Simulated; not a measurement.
# Offsets and T(E) for CaO/NaH, part 4 of 5

Is the second crystal in CaO/NaH a barrier for electrons, for holes, or both? The lead is CaO rock salt(001) and the layer set into it NaH rock salt(001), on a common net of side 3.422 Å (+0.2 % and +0.0 % against typed lattice constants near PBE's). Layer spacings come from each crystal relaxed along the normal on that net, and the joins take the mean spacing. The first steps treat the bulk crystals alone. r2SCAN has lattice constants of its own, so the true strain differs.

r2SCAN DFT, plane waves, PAW files (the session's first sound run).

So far. Step 8 (Transmission through the layer, stack CaO 8 / NaH 5 …): At the listed wavevectors the lead's channels close after +0.00 eV and open again at +4.20 eV (grid energies). At +4.40 eV, 0.2 eV over the upper of these grid energies, the mean transmission is 1.4e-13, and at -0.20 eV it is 0.18. In the worse lead the potential repeats within 1.5 meV, which the program lets pass.

### 11. Aligning the bands

This step: Band offsets by the line-up of averaged potentials, r2SCAN DFT, plane waves, PAW files.

The middles of both crystals in the thickest stack are taken as bulk-like. The averaged potential there ties each bulk run's band edges to one scale.

The input, align.yaml:

```yaml
offset:
  left: { bulk: { run: CaO.run }, window: [6.561, 11.333], period: 2.3859 }
  right: { bulk: { run: NaH.run }, window: [24.456, 29.228], period: 2.3861 }
  interface: { run: b7.run, axis: 3 }
```

The run is started by

```bash
$ dft align-bands align.yaml -- --threads 4 --pin off
```

Numbers of over 12 decimals in the logs are rounded to 6 here.

The program printed:

```text
valence offset -0.202 eV, conduction offset +0.019 eV (right less left)
  left: levels by r2scan on the potential of r2scan; from 6.56 to 11.33 Å its average varies by 0.0002 eV and climbs by -0.0002; the bulk's density to 0.00 %
  right: levels by r2scan on the potential of r2scan; from 24.46 to 29.23 Å its average varies by 0.0003 eV and climbs by +0.0001; the bulk's density to 0.00 %
  line-up +3.7961 eV
```

It took 0.09 s on 4 threads of Arm Neoverse V1, shared host.

Numbers from this step:

| Quantity | Value |
| --- | --- |
| valence-band offset | -0.2021 eV |
| conduction-band offset | 0.01947 eV |
| line-up of the mean potentials | 3.796 eV |
| climb of the potential across the left window | -1.98e-4 eV |
| climb of the potential across the right window | 8.79e-5 eV |

The valence offset is -0.20 eV. Inside the windows the averaged potential varies by 3.0e-4 eV at most, within the program's limit of 0.03 eV. By hand: the valence edge lies +3.515 eV from the mean potential in the first crystal and -0.483 eV in the second, and the means differ by +3.796 eV across the join, so the offset is (-0.483) − (+3.515) + (+3.796) = -0.202 eV.

### 12. The alignment as a diagram

This step: Band alignment, r2SCAN DFT, plane waves, PAW files.

No new run: the edges on one scale.

Band alignment, in eV, zero at the valence edge of the left side:

```tsv
	conduction bottom	valence top
CaO (r2SCAN)	4.15	0.00
NaH (r2SCAN)	4.17	-0.20
```

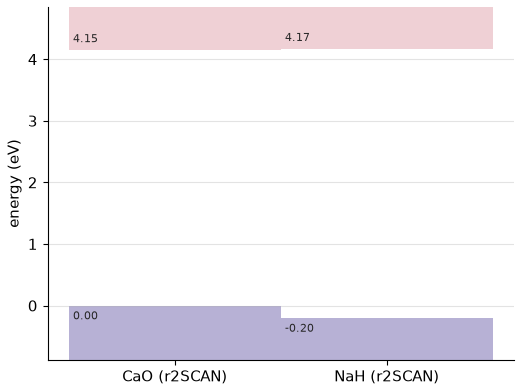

Band alignment. Shaded: valence and conduction bands.

### 13. Relaxing the interfaces

This step: r2SCAN DFT, plane waves, PAW files.

The stack is relaxed at a fixed cell, since the spacings at the joins were only estimated. The total length stays as laid. The atoms in the middle of the lead are held.

The input, input.yaml:

```yaml
crystal:
  lattice:
    - [3.422, 0.0, 0.0]
    - [0.0, 3.422, 0.0]
    - [1.711, 1.711, 35.7895581803]
  atoms:
    - { symbol: O, position: [0.0, 0.0, 0.0] }
    - { symbol: Ca, position: [0.5, 0.5, 0.0] }
    - { symbol: O, position: [0.4666678699, 0.4666678699, 0.0666642603] }
    - { symbol: Ca, position: [-0.0333321301, -0.0333321301, 0.0666642603] }
    - { symbol: O, position: [-0.0666642603, -0.0666642603, 0.1333285205] }
    - { symbol: Ca, position: [0.4333357397, 0.4333357397, 0.1333285205] }
    - { symbol: O, position: [0.4000036096, 0.4000036096, 0.1999927808] }
    - { symbol: Ca, position: [-0.0999963904, -0.0999963904, 0.1999927808] }
    - { symbol: O, position: [-0.1333285205, -0.1333285205, 0.2666570411] }
    - { symbol: Ca, position: [0.3666714795, 0.3666714795, 0.2666570411] }
    - { symbol: O, position: [0.3333393493, 0.3333393493, 0.3333213013] }
    - { symbol: Ca, position: [-0.1666606507, -0.1666606507, 0.3333213013] }
    - { symbol: O, position: [-0.1999927808, -0.1999927808, 0.3999855616] }
    - { symbol: Ca, position: [0.3000072192, 0.3000072192, 0.3999855616] }
    - { symbol: O, position: [0.2666750891, 0.2666750891, 0.4666498218] }
    - { symbol: Ca, position: [-0.2333249109, -0.2333249109, 0.4666498218] }
    - { symbol: H, position: [-0.2666583302, -0.2666583302, 0.5333166604] }
    - { symbol: Na, position: [0.2333416698, 0.2333416698, 0.5333166604] }
    - { symbol: H, position: [0.2000069614, 0.2000069614, 0.5999860772] }
    - { symbol: Na, position: [-0.2999930386, -0.2999930386, 0.5999860772] }
    - { symbol: H, position: [-0.333327747, -0.333327747, 0.6666554941] }
    - { symbol: Na, position: [0.166672253, 0.166672253, 0.6666554941] }
    - { symbol: H, position: [0.1333375445, 0.1333375445, 0.7333249109] }
    - { symbol: Na, position: [-0.3666624555, -0.3666624555, 0.7333249109] }
    - { symbol: H, position: [-0.3999971639, -0.3999971639, 0.7999943278] }
    - { symbol: Na, position: [0.1000028361, 0.1000028361, 0.7999943278] }
    - { symbol: H, position: [0.0666681277, 0.0666681277, 0.8666637446] }
    - { symbol: Na, position: [-0.4333318723, -0.4333318723, 0.8666637446] }
    - { symbol: H, position: [-0.4666665807, -0.4666665807, 0.9333331614] }
    - { symbol: Na, position: [0.0333334193, 0.0333334193, 0.9333331614] }
kpoints:
  mp_grid: { grid: [8, 8, 1] }
scf:
  occupations: { method: fixed }
  max_iter: 120
hamiltonian:
  xc: r2scan
relax:
  f_tol: 0.03
  max_steps: 40
  constraints: [{ sites: [2, 3, 4, 5, 6, 7, 8, 9, 10, 11, 12, 13] }]
output:
  forces: true
```

The run is started by

```bash
$ dft run input.yaml --threads 4 --pin off --max-ram 10240MiB --backend cpu --events-out ev --progress --plain --runs-dir out
```

The program printed:

```text
[...]
Crystal: 30 atoms, lattice volume = 419.099 Å³
Basis set: ecut = 500 eV, 10631 PW (Γ), exchange–correlation on 100×100×1080 points (64 copies of the dense FFT grid, shifted against one another)
Bands: 129, of which v1, the nominal top of the filled ones, is band 99 counted from 1 (98 counted from 0)
Symmetry: 4 space group operations
k-points: 21 of 64
[...]
SCF iter   1: F=—  HF=-29687.846417 eV  |F-HF|=—  |Δ(HF+E_count)|=         —  Δρ=9.24e-3  dr2=4.47e-1  dr2_τ=4.72e-1  ethr=1.77e-3  ⟨swp⟩=6.5  Hψ=9168  notcnv=0  defer=578
[...]
SCF iter   7: F=-29688.388563 eV  HF=-29688.388562 eV  |F-HF|=4.08e-7  |Δ(HF+E_count)|=   4.32e-6  Δρ=1.49e-5  dr2=5.88e-7  dr2_τ=7.44e-8  ethr=1.14e-8  ⟨swp⟩=4.0  Hψ=6505  notcnv=0
SCF 1 converged in 7 iterations: F = -29688.388563 eV  dr2 = 5.88e-7
[...]
relax step   1: F+E_penalty+E_count = -29688.38856277 eV  Δ(F+E_penalty+E_count) = +0.000e0 eV  max|allowed force component| = 1.469e-1 eV/Å  Δτ_max = 0.0000 Å  (7 SCF iters, dr2 threshold 2.25e-5 eV, accepted)
[...]
SCF iter   7: F=-29688.365247 eV  HF=-29688.365247 eV  |F-HF|=6.16e-8  |Δ(HF+E_count)|=   1.76e-7  Δρ=7.05e-6  dr2=2.02e-7  dr2_τ=2.33e-8  ethr=6.81e-10  ⟨swp⟩=4.0  Hψ=7121  notcnv=0
SCF 2 converged in 7 iterations: F = -29688.365247 eV  dr2 = 2.02e-7
relax step   2: F+E_penalty+E_count = -29688.36524684 eV  Δ(F+E_penalty+E_count) = +2.332e-2 eV  max|allowed force component| = 2.905e-1 eV/Å  Δτ_max = 0.1058 Å  (7 SCF iters, dr2 threshold 1.35e-6 eV, rejected (line search))
SCF iter   1: F=—  HF=-29688.332864 eV  |F-HF|=—  |Δ(HF+E_count)|=         —  Δρ=2.88e-3  dr2=5.16e-2  dr2_τ=6.97e-2  ethr=2.81e-4  ⟨swp⟩=4.5  Hψ=6056  notcnv=0  defer=477
[...]
SCF iter   8: F=-29688.395231 eV  HF=-29688.395231 eV  |F-HF|=1.84e-9  |Δ(HF+E_count)|=   1.65e-8  Δρ=1.08e-6  dr2=4.62e-9  dr2_τ=3.41e-10  ethr=5.05e-11  ⟨swp⟩=4.0  Hψ=7357  notcnv=0
SCF 3 converged in 8 iterations: F = -29688.395231 eV  dr2 = 4.62e-9
relax step   3: F+E_penalty+E_count = -29688.39523072 eV  Δ(F+E_penalty+E_count) = -6.668e-3 eV  max|allowed force component| = 5.591e-2 eV/Å  Δτ_max = 0.0204 Å  (8 SCF iters, accepted)
[...]
relax step   4: F+E_penalty+E_count = -29688.39357269 eV  Δ(F+E_penalty+E_count) = +1.658e-3 eV  max|allowed force component| = 1.441e-1 eV/Å  Δτ_max = 0.0184 Å  (6 SCF iters, rejected (line search))
SCF iter   1: F=—  HF=-29688.397371 eV  |F-HF|=—  |Δ(HF+E_count)|=         —  Δρ=5.48e-4  dr2=7.41e-4  dr2_τ=1.24e-2  ethr=3.12e-6  ⟨swp⟩=3.8  Hψ=4445  notcnv=0  defer=483
[...]
SCF iter   5: F=-29688.395617 eV  HF=-29688.395617 eV  |F-HF|=2.28e-9  |Δ(HF+E_count)|=   1.14e-7  Δρ=5.28e-6  dr2=6.83e-8  dr2_τ=1.86e-8  ethr=5.05e-11  ⟨swp⟩=3.0  Hψ=9079  notcnv=0
SCF 5 converged in 5 iterations: F = -29688.395617 eV  dr2 = 6.83e-8
relax step   5: F+E_penalty+E_count = -29688.39561707 eV  Δ(F+E_penalty+E_count) = -3.864e-4 eV  max|allowed force component| = 3.089e-3 eV/Å  Δτ_max = 0.0063 Å  (5 SCF iters, accepted)
[...]
SCF iter   2: F=-29688.395617 eV  HF=-29688.395617 eV  |F-HF|=7.56e-9  |Δ(HF+E_count)|=   1.02e-8  Δρ=2.74e-6  dr2=1.92e-8  dr2_τ=3.42e-9  ethr=3.45e-11  ⟨swp⟩=3.2  Hψ=6242  notcnv=0
SCF 6 converged in 2 iterations: F = -29688.395617 eV  dr2 = 1.92e-8
SCF converged after 2 iterations
Free energy (F): -29688.395617 eV
[...]
Internal energy: -29688.395617 eV  (E = F + TS)
E sigma→0 (E₀):  -29688.395617 eV
Fermi energy:    4.159622 eV
[...]
--- Forces (eV/Å), atoms counted from 1 ---
  atom   1  O      0.00000181     0.00000181     0.00062136
  atom   2  Ca    -0.00000057    -0.00000057    -0.00209487
  atom   3  O     -0.00000083    -0.00000083    -0.02968704
  atom   4  Ca     0.00000446     0.00000446     0.01271810
  atom   5  O      0.00000030     0.00000030     0.01389707
  atom   6  Ca    -0.00000012    -0.00000012     0.00468754
  atom   7  O      0.00000555     0.00000555    -0.00149642
  atom   8  Ca     0.00000180     0.00000180    -0.00012865
  atom   9  O     -0.00000555    -0.00000555     0.00149642
  atom  10  Ca    -0.00000180    -0.00000180     0.00012865
  atom  11  O     -0.00000030    -0.00000030    -0.01389707
  atom  12  Ca     0.00000012     0.00000012    -0.00468754
  atom  13  O      0.00000083     0.00000083     0.02968704
  atom  14  Ca    -0.00000446    -0.00000446    -0.01271810
  atom  15  O     -0.00000181    -0.00000181    -0.00062136
  atom  16  Ca     0.00000057     0.00000057     0.00209487
  atom  17  H      0.00000064     0.00000064     0.00031449
  atom  18  Na     0.00000006     0.00000006    -0.00108258
  atom  19  H      0.00000012     0.00000012     0.00289882
  atom  20  Na    -0.00000039    -0.00000039    -0.00310215
  atom  21  H     -0.00000019    -0.00000019    -0.00224214
  atom  22  Na     0.00000038     0.00000038     0.00300028
  atom  23  H     -0.00000000    -0.00000000     0.00000000
  atom  24  Na    -0.00000000    -0.00000000     0.00000000
  atom  25  H      0.00000019     0.00000019     0.00224214
  atom  26  Na    -0.00000038    -0.00000038    -0.00300028
  atom  27  H     -0.00000012    -0.00000012    -0.00289882
  atom  28  Na     0.00000039     0.00000039     0.00310215
  atom  29  H     -0.00000064    -0.00000064    -0.00031449
  atom  30  Na    -0.00000006    -0.00000006     0.00108258
  max |Σ_I F_I| component: 3.49e-21 eV/Å
--- Relaxed structure (5 steps of the walk, 3 accepted, 0 SCFs on fresh bases) ---
  F+E_penalty+E_count = -29688.39561707 eV   max|allowed force component| = 3.089e-3 eV/Å
  atoms:
    - { symbol: O, position: [-0.000303025, -0.000303025, 0.000608979] }
    - { symbol: Ca, position: [0.499692, 0.499692, 0.000617751] }
    - { symbol: O, position: [0.466668, 0.466668, 0.066664] }
    - { symbol: Ca, position: [-0.033332, -0.033332, 0.066664] }
    - { symbol: O, position: [-0.06666426026, -0.06666426026, 0.133329] }
    - { symbol: Ca, position: [0.433336, 0.433336, 0.133329] }
    - { symbol: O, position: [0.400003609615, 0.400003609615, 0.199993] }
    - { symbol: Ca, position: [-0.099996, -0.099996, 0.199993] }
    - { symbol: O, position: [-0.133328520535, -0.133328520535, 0.266657] }
    - { symbol: Ca, position: [0.366671479465, 0.366671479465, 0.266657] }
    - { symbol: O, position: [0.33333934934, 0.33333934934, 0.33332130132] }
    - { symbol: Ca, position: [-0.166661, -0.166661, 0.33332130132] }
    - { symbol: O, position: [-0.199993, -0.199993, 0.399986] }
    - { symbol: Ca, position: [0.300007, 0.300007, 0.399986] }
    - { symbol: O, position: [0.266978, 0.266978, 0.466041] }
    - { symbol: Ca, position: [-0.233017, -0.233017, 0.466032] }
    - { symbol: H, position: [-0.266933, -0.266933, 0.533862] }
    - { symbol: Na, position: [0.233488, 0.233488, 0.533018] }
    - { symbol: H, position: [0.200019, 0.200019, 0.599957] }
    - { symbol: Na, position: [-0.300048, -0.300048, 0.600091] }
    - { symbol: H, position: [-0.333349, -0.333349, 0.666697] }
    - { symbol: Na, position: [0.166675, 0.166675, 0.666650] }
    - { symbol: H, position: [0.133338, 0.133338, 0.733325] }
    - { symbol: Na, position: [-0.366662, -0.366662, 0.733325] }
    - { symbol: H, position: [-0.399976, -0.399976, 0.799952] }
    - { symbol: Na, position: [0.100000, 0.100000, 0.800000] }
    - { symbol: H, position: [0.066656, 0.066656, 0.866693] }
    - { symbol: Na, position: [-0.433277, -0.433277, 0.866559] }
    - { symbol: H, position: [-0.466392, -0.466392, 0.932788] }
    - { symbol: Na, position: [0.033187, 0.033187, 0.933631] }
```

It took 2.7 min on 4 threads; peak memory 2.7 GiB; 11 min of CPU time.

The steps of the relaxation:

```tsv
step	energy less that of the first step (eV)	largest force component (eV/Å)
1	0.0000	0.1469
2	0.0233	0.2905
3	-0.0067	0.0559
4	-0.0050	0.1441
5	-0.0071	0.0031
```

Relaxation steps 2, 4 were tried and not accepted.

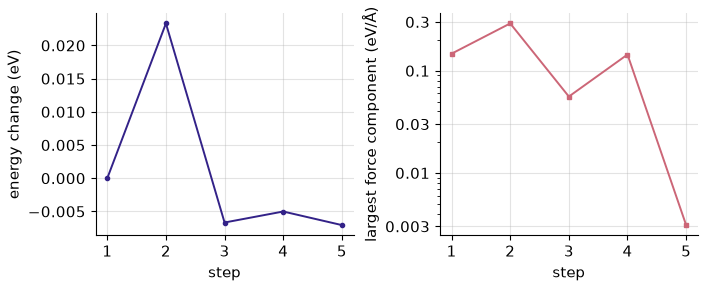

Energy and largest force along the relaxation.

The atoms that moved most (Å):

```tsv
atom	dx	dy	dz	length
Ca2	0.000	0.000	0.022	0.022
Ca16	0.000	0.000	-0.022	0.022
O1	0.000	0.000	0.022	0.022
O15	0.000	0.000	-0.022	0.022
H17	0.000	0.000	0.020	0.020
H29	0.000	0.000	-0.020	0.020
Na30	0.000	0.000	0.011	0.011
Na18	0.000	0.000	-0.011	0.011
```

This step gave:

```
free energy  : -29688.3956 eV
Fermi energy : 4.160 eV
```

The largest force component on a free atom ends at 0.0031 eV/Å.

### 14. T(E) with relaxed joins, stack CaO 8 / NaH 7, barrier thickness 16.7 Å

This step: r2SCAN DFT, plane waves, PAW files; ballistic transmission by layer matching, the first crystal as both leads.

T(E) again on the relaxed positions.

The input, input.yaml:

```yaml
crystal:
  lattice:
    - [3.422, 0.0, 0.0]
    - [0.0, 3.422, 0.0]
    - [1.711, 1.711, 35.7895581803]
  atoms:
    - { symbol: O, position: [-0.0003030255, -0.0003030255, 0.0006089789] }
    - { symbol: Ca, position: [0.4996923897, 0.4996923897, 0.0006177506] }
    - { symbol: O, position: [0.4666678699, 0.4666678699, 0.0666642603] }
    - { symbol: Ca, position: [-0.0333321301, -0.0333321301, 0.0666642603] }
    - { symbol: O, position: [-0.0666642603, -0.0666642603, 0.1333285205] }
    - { symbol: Ca, position: [0.4333357397, 0.4333357397, 0.1333285205] }
    - { symbol: O, position: [0.4000036096, 0.4000036096, 0.1999927808] }
    - { symbol: Ca, position: [-0.0999963904, -0.0999963904, 0.1999927808] }
    - { symbol: O, position: [-0.1333285205, -0.1333285205, 0.2666570411] }
    - { symbol: Ca, position: [0.3666714795, 0.3666714795, 0.2666570411] }
    - { symbol: O, position: [0.3333393493, 0.3333393493, 0.3333213013] }
    - { symbol: Ca, position: [-0.1666606507, -0.1666606507, 0.3333213013] }
    - { symbol: O, position: [-0.1999927808, -0.1999927808, 0.3999855616] }
    - { symbol: Ca, position: [0.3000072192, 0.3000072192, 0.3999855616] }
    - { symbol: O, position: [0.2669781146, 0.2669781146, 0.4660408429] }
    - { symbol: Ca, position: [-0.2330173007, -0.2330173007, 0.4660320712] }
    - { symbol: H, position: [-0.2669330787, -0.2669330787, 0.5338616594] }
    - { symbol: Na, position: [0.2334884431, 0.2334884431, 0.5330184857] }
    - { symbol: H, position: [0.2000192118, 0.2000192118, 0.5999571471] }
    - { symbol: Na, position: [-0.3000483146, -0.3000483146, 0.6000912754] }
    - { symbol: H, position: [-0.3333487479, -0.3333487479, 0.6666973593] }
    - { symbol: Na, position: [0.1666752851, 0.1666752851, 0.6666501482] }
    - { symbol: H, position: [0.1333375445, 0.1333375445, 0.7333249109] }
    - { symbol: Na, position: [-0.3666624555, -0.3666624555, 0.7333249109] }
    - { symbol: H, position: [-0.399976163, -0.399976163, 0.7999524625] }
    - { symbol: Na, position: [0.099999804, 0.099999804, 0.7999996736] }
    - { symbol: H, position: [0.0666558772, 0.0666558772, 0.8666926747] }
    - { symbol: Na, position: [-0.4332765964, -0.4332765964, 0.8665585465] }
    - { symbol: H, position: [-0.4663918322, -0.4663918322, 0.9327881624] }
    - { symbol: Na, position: [0.0331866459, 0.0331866459, 0.9336313362] }
kpoints:
  mp_grid: { grid: [8, 8, 1] }
scf:
  occupations: { method: fixed }
  max_iter: 120
hamiltonian:
  xc: r2scan
output:
  eigenvalues: true
  dos: null
  transmission:
    leads: [[6, 8]]
    kpoints: [[0.0, 0.0]]
    e_range: [-1.5, 6.1]
    de: 0.1
  write_potential: true
  write_density: true
  volumetric_format: npy
checkpoint:
  write: relaxed.run
  compress: false
  write_wavefunctions: false
```

The program printed:

```text
Warning: the atoms were moved onto the symmetric positions of the space group found under crystal.symmetry.tolerance 1.0e-5 (fractional; no operation is sought that the atoms, as they stand in a round, miss by more than twice it, and no atom is moved by as much as it), and the run uses the moved positions. Before a round's move an operation carried an atom to 2.59e-5 Å from where it should land, the largest such dist [...]
[...]
Crystal: 30 atoms, lattice volume = 419.099 Å³
Basis set: ecut = 500 eV, 10631 PW (Γ), exchange–correlation on 100×100×1080 points (64 copies of the dense FFT grid, shifted against one another)
Bands: 129, of which v1, the nominal top of the filled ones, is band 99 counted from 1 (98 counted from 0)
Symmetry: 4 space group operations
k-points: 21 of 64
[...]
SCF iter   1: F=—  HF=-29687.846535 eV  |F-HF|=—  |Δ(HF+E_count)|=         —  Δρ=9.25e-3  dr2=4.32e-1  dr2_τ=4.73e-1  ethr=1.77e-3  ⟨swp⟩=5.4  Hψ=9172  notcnv=0  defer=564
[...]
SCF iter   8: F=-29688.395617 eV  HF=-29688.395617 eV  |F-HF|=3.49e-10  |Δ(HF+E_count)|=   4.24e-7  Δρ=2.54e-6  dr2=2.13e-8  dr2_τ=3.07e-9  ethr=5.05e-11  ⟨swp⟩=17.8  Hψ=16793  notcnv=0
SCF 1 converged in 8 iterations: F = -29688.395617 eV  dr2 = 2.13e-8
[...]
transmission: 12 of 57 steps passed
transmission: 20 of 57 steps passed
[...]
transmission: 57 of 57 steps passed
SCF converged after 8 iterations
Free energy (F): -29688.395617 eV
[...]
Internal energy: -29688.395617 eV  (E = F + TS)
E sigma→0 (E₀):  -29688.395617 eV
Fermi energy:    4.159637 eV
[...]
--- Band table (eV; the first three rows and the last of 21) ---
  k-point 0: bands = [... 95 lower, 4.1417, 4.1417, 4.1596, 4.1596, 8.3812, 8.5549, 8.8370, 9.2158, ... 26 higher]
  k-point 1: bands = [... 95 lower, 3.9862, 3.9992, 4.0221, 4.0781, 8.8051, 8.9666, 9.2281, 9.5778, ... 26 higher]
  k-point 2: bands = [... 95 lower, 3.6475, 3.7183, 3.9094, 3.9660, 9.8513, 9.8939, 9.9039, 9.9932, ... 26 higher]
  k-point 20: bands = [... 95 lower, 3.9855, 4.0302, 4.0643, 4.0853, 8.4787, 8.4788, 8.7821, 8.7834, ... 26 higher]
--- Transmission ---
  basis      : 121 plane waves across, 57 finite elements along
  points     : 1, as listed
[...]
channels       : 0.000000e0 a spin
[...]
slowest decay  : 0.3245 /Å at (0.0000, 0.0000)
  junction   : crystal 0 to crystal 0, 9.07 to 42.47 Å
    transmission   : 0.000000e0 a spin
[...]
```

Run time: 57 s. Hardware: 4 threads; peak memory 2.7 GiB; 3.7 min of CPU time.

This step gave:

```yaml
gap_on_the_k_mesh: 4.222 eV
potential_step_in_the_lower_lead: 3.6 meV
```

One spin. The transmission, mean over the listed wavevectors by energy, zero at the highest filled level on the SCF mesh:

```tsv
energy (eV)	transmission, mean over the listed wavevectors
-1.500	0.0773
-1.200	0.824
-1.000	0.389
-0.500	1.000
0.000	0.120
0.500	0
1.000	0
1.500	0
2.000	0
2.500	0
3.000	0
3.500	0
4.000	0
4.500	0
5.000	0
5.500	0.993
6.000	0.995
```

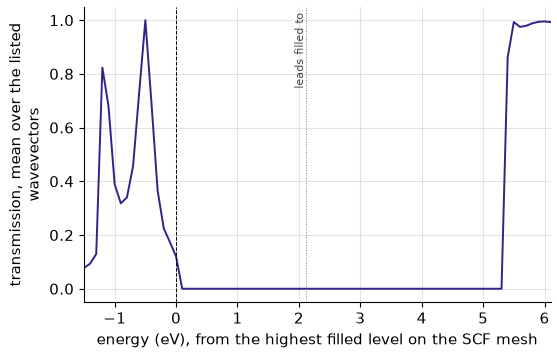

Transmission, mean over the listed wavevectors, plotted against energy.

At the listed wavevectors the lead's channels close after +0.00 eV and open again at +4.20 eV (grid energies). At +4.40 eV, 0.2 eV over the upper of these grid energies, the mean transmission is 5.1e-19, and at -0.20 eV it is 0.22. In the worse lead the potential repeats within 3.6 meV, which the program lets pass.

### 15. Band offsets on the relaxed joins

This step: Band offsets by the line-up of averaged potentials, r2SCAN DFT, plane waves, PAW files.

The spacings at the joins set the interface dipole, so the alignment is repeated on the relaxed stack.

The input, align.yaml:

```yaml
offset:
  left: { bulk: { run: CaO.run }, window: [6.561, 11.333], period: 2.3859 }
  right: { bulk: { run: NaH.run }, window: [24.456, 29.228], period: 2.3861 }
  interface: { run: relaxed.run, axis: 3 }
```

The run is started by

```bash
$ dft align-bands align.yaml -- --threads 4 --pin off
```

The program printed:

```text
valence offset -0.054 eV, conduction offset +0.167 eV (right less left)
[...]
line-up +3.9441 eV
```

The job ended after 0.09 s (4 threads).

This step gave:

```
valence-band offset                            : -0.05412 eV
conduction-band offset                         : 0.1674 eV
line-up of the mean potentials                 : 3.944 eV
climb of the potential across the left window  : -7.46e-4 eV
climb of the potential across the right window : -0.007164 eV
```

The valence offset is -0.05 eV. Inside the windows the averaged potential varies by 0.0098 eV at most, within the program's limit of 0.03 eV. By hand: the valence edge lies +3.515 eV from the mean potential in the first crystal and -0.483 eV in the second, and the means differ by +3.944 eV across the join, so the offset is (-0.483) − (+3.515) + (+3.944) = -0.054 eV.

(Part 4 of 5 ends here.)

[Logs are printed without paths, hosts, clocks, repeated set-up lines and the standing remarks that a program may print on its own settings, such as how far it seeks lower states.]

[Hosts, paths, dates, database ids (printed as entryN), source tags and the programs' standing remarks are cut or masked in the printed files.]
